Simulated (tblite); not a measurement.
```xyz
4
charge 0, multiplicity 1
F    -0.8365   -1.0548   -0.2204
P     0.0022    0.0010    0.6368
F     1.3367   -0.1976   -0.2194
F    -0.4921    1.2562   -0.2200
```

Work out the structure from the coordinates.

Formula PF3. Its SMILES string is `FP(F)F`. This geometry has C3v symmetry. Coordination: 1 P trigonal pyramidal.

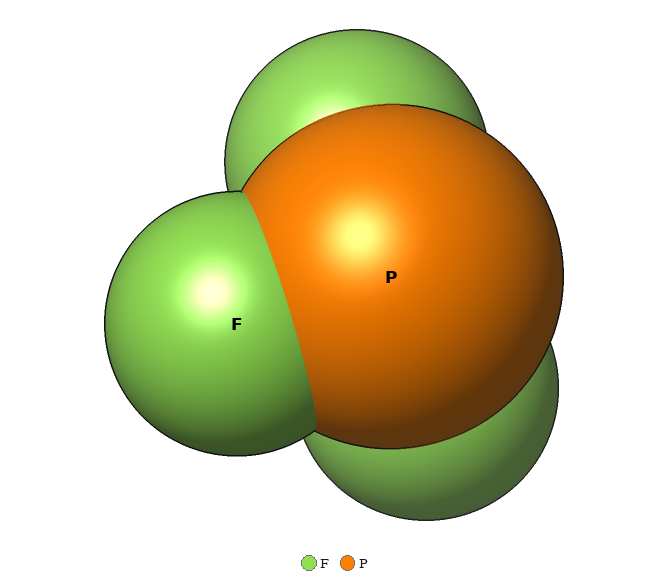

(Drawn from a calculation with tblite.)

Cost: the GFN2-xTB harmonic vibrations run behind this (4 atoms in its input) took 0.04 s (wall time) on one thread of Arm Neoverse V1, with a peak memory of 0.18 GiB. The host was shared, so the time is rough.
